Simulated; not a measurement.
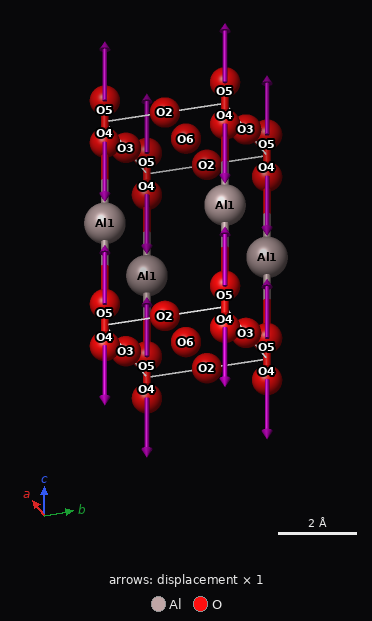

A relaxation of solid AlO₅ (a generated structure, set up in P4/mmm) (coarse preliminary run). The starting structure is drawn; purple arrows show the displacements (the part carried along by the change of the cell is left out), at their true length.

The picture is a ball-and-stick view of the cell of the calculation, seen from a free direction.

Theory: DFT PBE, scalar-relativistic, plane waves, PAW.

Input file:
```yaml
crystal:
  lattice:
    - [3.27133713, 0.0, 0.0]
    - [0.0, 3.27133713, 0.0]
    - [0.0, 0.0, 5.8057128]
  atoms:
    - { symbol: Al, position: [0.0, 0.0, 0.5] }
    - { symbol: O, position: [0.0, 0.5, 0.0] }
    - { symbol: O, position: [0.5, 0.0, 0.0] }
    - { symbol: O, position: [0.0, 0.0, 0.89681274] }
    - { symbol: O, position: [0.0, 0.0, 0.10318726] }
    - { symbol: O, position: [0.5, 0.5, 0.0] }
basis:
  ecutwfc: 420
kpoints:
  mp_grid: { grid: [6, 6, 4] }
hamiltonian:
  xc: pbe
scf:
  occupations: { method: gaussian, width: 0.1 }
  lower_state_search: "off"
output:
  forces: true
  stress: true
  eigenvalues: true
relax:
  adjacent_minimum: "off"
  f_tol: 0.04
  max_steps: 70
  cell: { stress_tol: 0.4 }
```

Launched with:
```bash
dft run input.yaml --threads 1 --pin off --max-ram 2560MiB --backend cpu --events-out ev --progress --plain --runs-dir out
```

Q: Atoms of which element are displaced furthest, and by how much?

A: Oxygen: up to 1.70 Å, against 0.00 Å for aluminium.

Q: What happened in the run?

A: Over 27 accepted moves (34 points after the start) the energy falls by 9.904 eV per cell of the calculation. The largest force component goes from 13 to 0.0097 eV/Å. Pressure: 77.50 GPa at the start and 0.07 GPa at the end. The line search rejected the trial step at point 13 of the run, counted from 0. The SCF was repeated 6 times at an unchanged geometry on a basis and grid sized afresh for the cell, which shifted the energy by 0.331 eV per cell of the calculation at most. The largest moves relative to the cell, 1.70 Å, are those of O4 and O5. O4 goes along −c. Al stays in place. The drawn cell changes as follows: a = b 3.271 → 3.371 Å (+3.1 %), c 5.806 → 8.461 Å (+45.7 %); the volume changes by +54.8 %. Among the contacts that change: O4–O5 1.198 → 5.143 Å, O2–O4 1.742 → 3.075 Å, Al1–O4 2.304 → 1.659 Å. Near contacts open: O4–O5 (1.20 → 5.14 Å). The space group stays P4/mmm (No. 123). Cost: 6.2 min on 1 thread of Intel(R) Xeon(R) Processor @ 2.50GHz (Skylake/Cascade Lake), on a shared host, peak memory 0.39 GiB.

Limits of the set-up: an odd number of electrons was run without spin polarisation, which fails if the electron would localise.
